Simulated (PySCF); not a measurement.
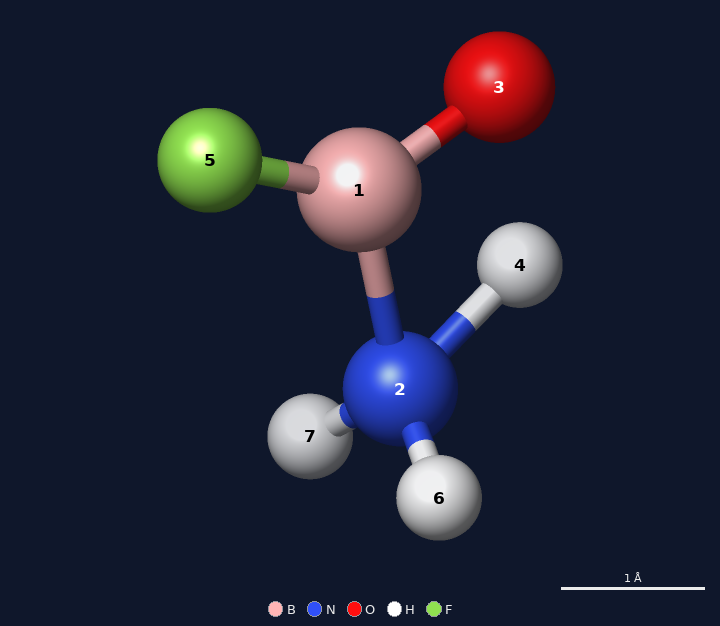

The view is orthographic, and the bar gives the scale. The geometry was computed by a saddle-point search with PBE0-D4/def2-TZVP.

Reconstruct the coordinates (Å) as seen: x to the right, y up, z towards the viewer, origin at the mean of the atomic positions.

```xyz
7
BFH3NO
B   -0.22   0.70   0.38
N    0.07  -0.70  -0.27
O    0.76   1.42  -0.06
H    0.90   0.17  -0.56
F   -1.27   0.91   1.17
H    0.34  -1.46   0.33
H   -0.57  -1.03  -0.99
```

Time and hardware: the calculation behind this (7 atoms in its input) took 21 s of wall time on 4 threads of Arm Neoverse V2. The host was shared with other jobs.
